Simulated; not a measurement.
```sh
dft run in.yaml --threads 2 --pin off --events-out ev --progress --plain --max-ram 4352MiB
```

```yaml
crystal:
  periodic: [false, false, false]
  atoms:
    - {symbol: Li, position_ang: [-0.226603, 3.239174, -0.226026]}
    - {symbol: N, position_ang: [-0.329041, -0.210264, 0.172613]}
    - {symbol: Si, position_ang: [-0.306813, 0.981236, -1.175128]}
    - {symbol: C, position_ang: [0.343109, -1.295930, 0.472610]}
    - {symbol: H, position_ang: [1.002347, 0.518469, -1.789224]}
    - {symbol: H, position_ang: [-1.128652, -0.064422, 0.780085]}
    - {symbol: H, position_ang: [1.219753, -1.542572, -0.110516]}
    - {symbol: H, position_ang: [0.012313, -1.946461, 1.271270]}
basis:
  gaussian: {orbitals: def2-TZVPP}
correlation: {method: ccsd_t}
```

Describe the molecule in this file.

The molecule is CH4LiNSi. This geometry has C1 symmetry. Coordination: 1 N trigonal planar; 1 Si trigonal pyramidal; 1 C trigonal planar.

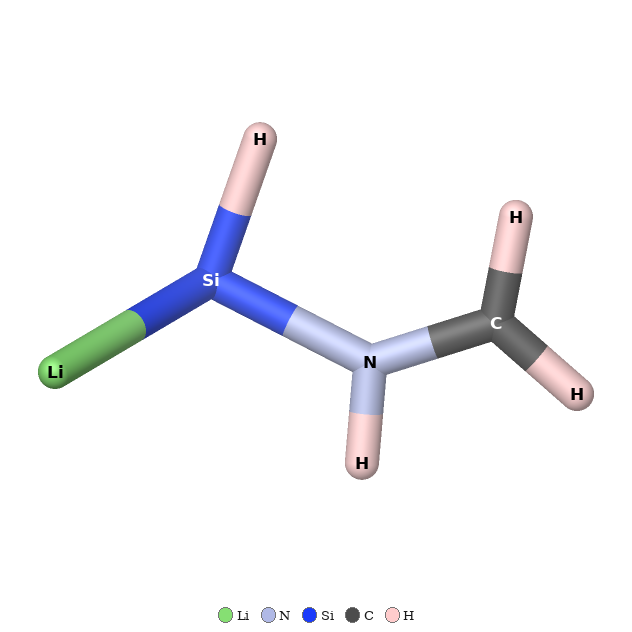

The CCSD(T)/def2-TZVPP run behind this (8 atoms in its input) took 56 s (wall time) on 2 threads of Arm Neoverse V1. The host was shared, so the time is rough. The program was a development build.
